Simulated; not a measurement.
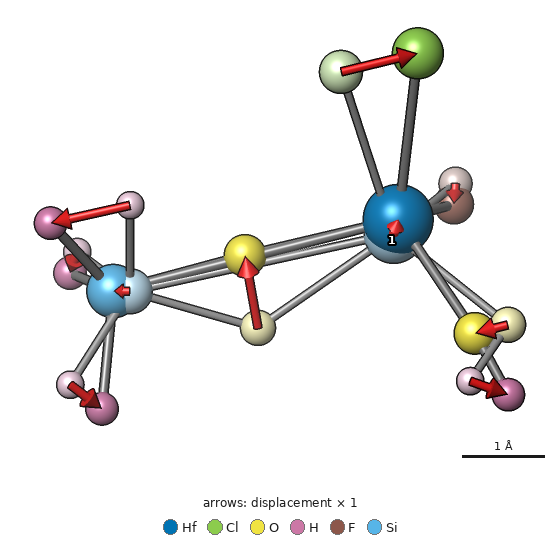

A relaxation of HfSiH$_{4}$O$_{2}$ClF. The starting structure is drawn faded, the final one solid; red arrows show the displacements, at their true length. The two geometries are superimposed by the best rigid fit.

A ball-and-stick model, seen at a tilt.

The run prepares the start of a later molecular dynamics calculation, from a guessed geometry.

These are results of RKS PBE/def2-SVP, not measurements.

Input file:
```yaml
crystal:
  periodic: [false, false, false]
  atoms:
    - { symbol: Hf, position_ang: [0.0, 0.0, 0.0] }
    - { symbol: Cl, position_ang: [0.0, 0.0, 2.52] }
    - { symbol: O, position_ang: [1.952, 0.0, -0.6893] }
    - { symbol: H, position_ang: [2.2684, -0.9521, -0.806] }
    - { symbol: F, position_ang: [-0.9326, 1.6157, -0.6593] }
    - { symbol: O, position_ang: [-0.975, -1.6891, -0.6893] }
    - { symbol: Si, position_ang: [-1.8567, -2.7511, 0.2684] }
    - { symbol: H, position_ang: [-1.4471, -2.6052, 1.6622] }
    - { symbol: H, position_ang: [-3.2801, -2.4505, 0.1462] }
    - { symbol: H, position_ang: [-1.6101, -4.1218, -0.1696] }
basis:
  gaussian: { orbitals: def2-SVP }
hamiltonian:
  xc: pbe
relax:
  f_tol: 0.02
  max_steps: 40
output:
  orbitals: {}
```

Launched with:
```bash
dft run input.yaml --threads 4 --pin off --max-ram 5120MiB --backend cpu --events-out ev --progress --plain --runs-dir out
```

Question: What happened in the run?

Answer: The atom that moves furthest after the best rigid fit is H8 (1.01 Å). By element the largest moves are H 1.01 Å, O 0.98 Å, Cl 0.98 Å, F 0.26 Å, Hf 0.23 Å, Si 0.20 Å. Some distances before and after: Hf1–Si7 3.330 → 3.625 Å, Hf1–O3 2.070 → 1.917 Å, Hf1–Cl2 2.520 → 2.379 Å, Hf1–O6 2.069 → 1.945 Å. Among the angles between lasting bonds that change: Hf1–O3–H4 109.5° → 175.1°, Hf1–O6–Si7 125.0° → 177.3°. The energy falls by 88.3 kJ/mol in 10 accepted moves (11 points after the start). The largest force component goes from 2.2 to 0.0085 eV/Å. The line search rejected the trial step at point 7 of the run, counted from 0.

Timing: the PBE/def2-SVP relaxation behind this (10 atoms in its input) took 26 s on 4 threads of Arm Neoverse V2, with a peak memory of 0.2 GiB. The host was shared with other jobs. The program was a development build.
